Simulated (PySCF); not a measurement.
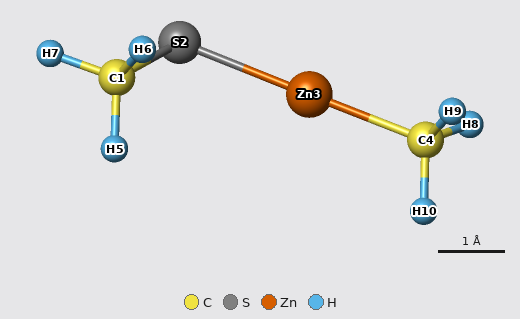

**Figure 1.** The input geometry (ball-and-stick view, seen at a tilt; atoms are numbered from 1 in the order of the input). Sticks mark near contacts.

**Run report: C2H6SZn, property calculation**

- system: C2H6SZn
- method: HF/aug-cc-pVDZ, RHF (PySCF 2.14.0)

The run did not end well. The geometry comes from this level: PBE0-D4/def2-TZVP.

Input file (calc.py):
```python
import numpy
from pyscf import gto, scf, lo

mol = gto.M(
    atom='''
C     -0.661200     1.983700    -1.134600
S      0.817800     1.780200    -0.085700
Zn     0.661800    -0.297400     0.534300
C      0.549100    -2.144500     1.102600
H     -0.636700     1.325200    -2.002000
H     -1.581100     1.820500    -0.574500
H     -0.653000     3.015100    -1.487100
H      1.405900    -2.402700     1.729000
H     -0.361300    -2.316500     1.680600
H      0.542100    -2.814500     0.240200
''',
    verbose=3,
    max_memory=40,
    basis='aug-cc-pvdz',
)

hf = scf.RHF(mol)
hf.conv_tol = 1e-08
hf.max_cycle = 60
hf.direct_scf_tol = 1e-06
hf.kernel()

e_tot = hf.e_tot
print('E = %.10f Eh' % e_tot)
hf.analyze()
quad = hf.quad_moment()
occ = hf.mo_coeff[:, hf.mo_occ > 0]
iaos = lo.vec_lowdin(lo.iao.iao(mol, occ), hf.get_ovlp())
c = iaos.T @ hf.get_ovlp() @ occ
pop_iao, q_iao = scf.hf.mulliken_pop(lo.iao.reference_mol(mol), (c * hf.mo_occ[hf.mo_occ > 0]) @ c.T, numpy.eye(c.shape[0]), verbose=0)
print('IAO charges', numpy.round(q_iao, 4))
```

Machine: 1 thread of Intel Xeon @ 2.70GHz, 189 GiB of memory available, shared host.

Command:
```bash
OMP_NUM_THREADS=1 python calc.py
```

What the program printed:
```
SCF not converged.
SCF energy = -2254.63566765175
E = -2254.6356676518 Eh
**** MO energy ****
MO #1   energy= -353.328780479541  occ= 2
MO #2   energy= -91.9161501974913  occ= 2
MO #3   energy= -44.3899820113986  occ= 2
MO #4   energy= -38.9551509148078  occ= 2
MO #5   energy= -38.9547383706168  occ= 2
MO #6   energy= -38.9508870711404  occ= 2
MO #7   energy= -11.2579187091425  occ= 2
MO #8   energy= -11.2038407577138  occ= 2
MO #9   energy= -8.91974634424319  occ= 2
MO #10  energy= -6.60170108023681  occ= 2
MO #11  energy= -6.60028819534766  occ= 2
MO #12  energy= -6.59887190529905  occ= 2
MO #13  energy= -5.66622082136799  occ= 2
MO #14  energy= -3.87136914953438  occ= 2
MO #15  energy= -3.87043897714552  occ= 2
MO #16  energy= -3.86815059729048  occ= 2
MO #17  energy= -1.01349021237084  occ= 2
MO #18  energy= -0.921547664146829 occ= 2
MO #19  energy= -0.844275266358984 occ= 2
MO #20  energy= -0.817035952284002 occ= 2
MO #21  energy= -0.81699070417544  occ= 2
MO #22  energy= -0.814409936927891 occ= 2
MO #23  energy= -0.813764364698517 occ= 2
MO #24  energy= -0.781299823126224 occ= 2
MO #25  energy= -0.583609441376774 occ= 2
MO #26  energy= -0.581461448165101 occ= 2
MO #27  energy= -0.536455095437668 occ= 2
MO #28  energy= -0.536136009253354 occ= 2
MO #29  energy= -0.478284257400022 occ= 2
MO #30  energy= -0.421318735712724 occ= 2
MO #31  energy= -0.366602437860717 occ= 2
MO #32  energy= -0.336517235956555 occ= 2
MO #33  energy= 0.0212322898894346 occ= 0
MO #34  energy= 0.0295321394668928 occ= 0
MO #35  energy= 0.0339250354783697 occ= 0
MO #36  energy= 0.0389981738929985 occ= 0
MO #37  energy= 0.0606087812242215 occ= 0
MO #38  energy= 0.0692750902049604 occ= 0
MO #39  energy= 0.0700692416227101 occ= 0
MO #40  energy= 0.0762245914370303 occ= 0
MO #41  energy= 0.0785617835626236 occ= 0
MO #42  energy= 0.0924012695179027 occ= 0
MO #43  energy= 0.0951191345331181 occ= 0
MO #44  energy= 0.104827973299913  occ= 0
MO #45  energy= 0.113216572044823  occ= 0
MO #46  energy= 0.128069229314177  occ= 0
MO #47  energy= 0.138812324830142  occ= 0
MO #48  energy= 0.140520936990199  occ= 0
MO #49  energy= 0.158361741625869  occ= 0
MO #50  energy= 0.161172189614928  occ= 0
MO #51  energy= 0.172024482287923  occ= 0
MO #52  energy= 0.178716939076627  occ= 0
MO #53  energy= 0.186827110953103  occ= 0
MO #54  energy= 0.192512298028943  occ= 0
MO #55  energy= 0.212686754252835  occ= 0
MO #56  energy= 0.231951337222323  occ= 0
MO #57  energy= 0.242219533373772  occ= 0
MO #58  energy= 0.253811382877032  occ= 0
MO #59  energy= 0.256515545675152  occ= 0
MO #60  energy= 0.27736394598635   occ= 0
MO #61  energy= 0.286174631639325  occ= 0
MO #62  energy= 0.303366736723834  occ= 0
MO #63  energy= 0.312097909718102  occ= 0
MO #64  energy= 0.316672542437871  occ= 0
MO #65  energy= 0.328074306852028  occ= 0
MO #66  energy= 0.331659019093212  occ= 0
MO #67  energy= 0.355036773184352  occ= 0
MO #68  energy= 0.358190986338749  occ= 0
MO #69  energy= 0.362413528147148  occ= 0
MO #70  energy= 0.385081786436031  occ= 0
MO #71  energy= 0.40864379380286   occ= 0
MO #72  energy= 0.41296203453063   occ= 0
MO #73  energy= 0.430481660865276  occ= 0
MO #74  energy= 0.434588800058199  occ= 0
MO #75  energy= 0.449134574403921  occ= 0
MO #76  energy= 0.454936481401133  occ= 0
MO #77  energy= 0.466506340114161  occ= 0
MO #78  energy= 0.470330907882128  occ= 0
MO #79  energy= 0.482101949964592  occ= 0
MO #80  energy= 0.506151715959292  occ= 0
MO #81  energy= 0.519325182037349  occ= 0
MO #82  energy= 0.528284800478461  occ= 0
MO #83  energy= 0.543667412182367  occ= 0
MO #84  energy= 0.550589098522637  occ= 0
MO #85  energy= 0.56053846686405   occ= 0
MO #86  energy= 0.562078853123076  occ= 0
MO #87  energy= 0.582286581311675  occ= 0
MO #88  energy= 0.599882231990233  occ= 0
MO #89  energy= 0.613146177614004  occ= 0
MO #90  energy= 0.6143843321893    occ= 0
MO #91  energy= 0.63604665416288   occ= 0
MO #92  energy= 0.643664405681629  occ= 0
MO #93  energy= 0.650250481621693  occ= 0
MO #94  energy= 0.655805142365952  occ= 0
MO #95  energy= 0.667986874293337  occ= 0
MO #96  energy= 0.677615077584104  occ= 0
MO #97  energy= 0.686628957635209  occ= 0
MO #98  energy= 0.689773165572217  occ= 0
MO #99  energy= 0.723708393835664  occ= 0
MO #100 energy= 0.734193737278566  occ= 0
MO #101 energy= 0.739067340235699  occ= 0
MO #102 energy= 0.758553037876787  occ= 0
MO #103 energy= 0.765890663693086  occ= 0
MO #104 energy= 0.804725437699378  occ= 0
MO #105 energy= 0.815259545770862  occ= 0
MO #106 energy= 0.831789376287753  occ= 0
MO #107 energy= 0.838356753206981  occ= 0
MO #108 energy= 0.99112459978562   occ= 0
MO #109 energy= 1.00323225070036   occ= 0
MO #110 energy= 1.0140647426116    occ= 0
MO #111 energy= 1.01667734859663   occ= 0
MO #112 energy= 1.04282499479143   occ= 0
MO #113 energy= 1.0641123102589    occ= 0
MO #114 energy= 1.09107010467886   occ= 0
MO #115 energy= 1.12330815122056   occ= 0
MO #116 energy= 1.13880884525399   occ= 0
MO #117 energy= 1.15004483300211   occ= 0
MO #118 energy= 1.1654777517342    occ= 0
MO #119 energy= 1.17785628360663   occ= 0
MO #120 energy= 1.20980881597179   occ= 0
MO #121 energy= 1.22938460863985   occ= 0
MO #122 energy= 1.26502332445823   occ= 0
MO #123 energy= 1.30256154994707   occ= 0
MO #124 energy= 1.30584176796605   occ= 0
MO #125 energy= 1.32911920126467   occ= 0
MO #126 energy= 1.36581629330837   occ= 0
MO #127 energy= 1.43018483569824   occ= 0
MO #128 energy= 1.43344090589345   occ= 0
MO #129 energy= 1.44868209710443   occ= 0
MO #130 energy= 1.45569199774546   occ= 0
MO #131 energy= 1.48993030227748   occ= 0
MO #132 energy= 1.57213677967451   occ= 0
MO #133 energy= 1.58242857232967   occ= 0
MO #134 energy= 1.62532640916002   occ= 0
MO #135 energy= 1.68887798015688   occ= 0
MO #136 energy= 1.76670343487256   occ= 0
MO #137 energy= 1.81633979180528   occ= 0
MO #138 energy= 1.82084991789821   occ= 0
MO #139 energy= 1.84602039696635   occ= 0
MO #140 energy= 1.88157082156198   occ= 0
MO #141 energy= 1.89906597734173   occ= 0
MO #142 energy= 1.90259325519278   occ= 0
MO #143 energy= 1.93411546390396   occ= 0
MO #144 energy= 1.96727450438676   occ= 0
MO #145 energy= 1.98150571820374   occ= 0
MO #146 energy= 2.00697765327752   occ= 0
MO #147 energy= 2.01251050817023   occ= 0
MO #148 energy= 2.02654833604965   occ= 0
MO #149 energy= 2.06675695956934   occ= 0
MO #150 energy= 2.08798662245227   occ= 0
MO #151 energy= 2.11007306901059   occ= 0
MO #152 energy= 2.13541194294144   occ= 0
MO #153 energy= 2.1920520003023    occ= 0
MO #154 energy= 2.22975579453234   occ= 0
MO #155 energy= 2.23448077553803   occ= 0
MO #156 energy= 2.26738703937926   occ= 0
MO #157 energy= 2.27696146437352   occ= 0
MO #158 energy= 2.28352185869434   occ= 0
MO #159 energy= 2.30227699108103   occ= 0
MO #160 energy= 2.32018498204021   occ= 0
MO #161 energy= 2.45665048997115   occ= 0
MO #162 energy= 2.53676312035673   occ= 0
MO #163 energy= 2.53895853887686   occ= 0
MO #164 energy= 2.55269713789341   occ= 0
MO #165 energy= 2.68397878339172   occ= 0
MO #166 energy= 2.68938070830454   occ= 0
MO #167 energy= 2.73804069746278   occ= 0
MO #168 energy= 2.84947668759678   occ= 0
MO #169 energy= 2.89365110195662   occ= 0
MO #170 energy= 2.93862634472546   occ= 0
MO #171 energy= 2.9765161347875    occ= 0
MO #172 energy= 2.98585101008219   occ= 0
MO #173 energy= 2.99919291966304   occ= 0
MO #174 energy= 3.86434394925623   occ= 0
MO #175 energy= 4.35611280633284   occ= 0
MO #176 energy= 4.36797591240456   occ= 0
MO #177 energy= 4.53923357417893   occ= 0
MO #178 energy= 4.6346585288041    occ= 0
MO #179 energy= 5.04955385558378   occ= 0
MO #180 energy= 7.09130907074748   occ= 0
MO #181 energy= 7.09569017863674   occ= 0
MO #182 energy= 7.16390695983126   occ= 0
MO #183 energy= 7.1809602722879    occ= 0
MO #184 energy= 7.32012747268314   occ= 0
MO #185 energy= 7.34650296642874   occ= 0
MO #186 energy= 7.58826498986049   occ= 0
 ** Mulliken atomic charges  **
charge of    0C =     -0.30655
charge of    1S =     -0.64292
charge of    2Zn =      1.19000
charge of    3C =     -0.81430
charge of    4H =      0.09509
charge of    5H =      0.09509
charge of    6H =      0.10937
charge of    7H =      0.09207
charge of    8H =      0.09112
charge of    9H =      0.09103
Dipole moment(X, Y, Z, Debye): -1.26156, -1.39635, -0.34854
Traceless quadrupole moment (Debye*A):

IAO charges [-0.4364 -0.6665  1.2942 -0.9748  0.1309  0.1308  0.1469  0.1256  0.1247
  0.1246]
```

Outcome:

| quantity | value |
| --- | --- |
| outcome | not converged |
| total energy | −2254.635668 hartree |
| basis functions | 186 |
| HOMO | −9.16 eV |
| LUMO | 0.58 eV |
| dipole moment | 1.91 D |
| wall time | 7.1 min |
| peak memory | 0.13 GiB |

The run did not converge. Its last values aren't those of a finished run.
